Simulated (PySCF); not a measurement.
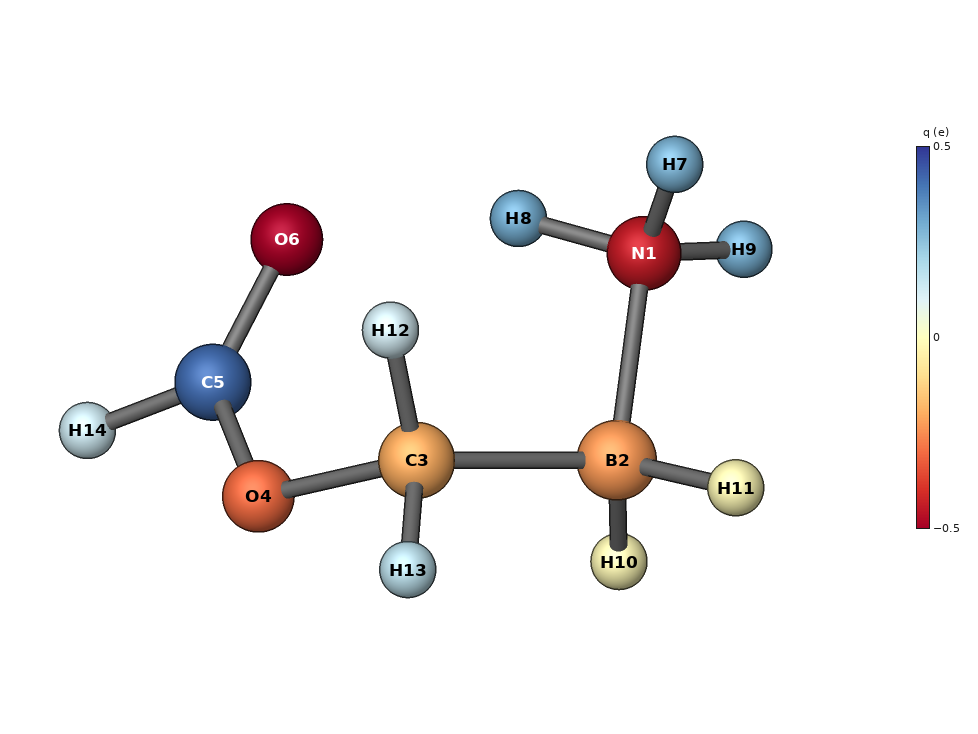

Atoms are coloured by their IAO charges. The geometry was computed by an optimisation with GFN2-xTB. No frequency run is at hand to confirm it as a minimum. Properties computed with PBE0/pcSseg-1, gas phase (PySCF 2.14.0).

List the IAO charges.

```
atom  value (e)
  N1      −0.44
  B2      −0.23
  C3      −0.20
  O4      −0.30
  C5       0.41
  O6      −0.49
  H7       0.28
  H8       0.29
  H9       0.29
 H10      −0.02
 H11      −0.02
 H12       0.12
 H13       0.16
 H14       0.13
```

The geometry is semi-empirical. Around B such bond lengths and angles can be off by a tenth of an ångström or more and by several degrees, and values that hang on the shape move with them.

Time and hardware: the PBE0/pcSseg-1 NMR shielding run behind this (14 atoms in its input) took 34 s (wall time) on one thread of Arm Neoverse N1, with a peak memory of 0.69 GiB. The host was shared with other jobs.
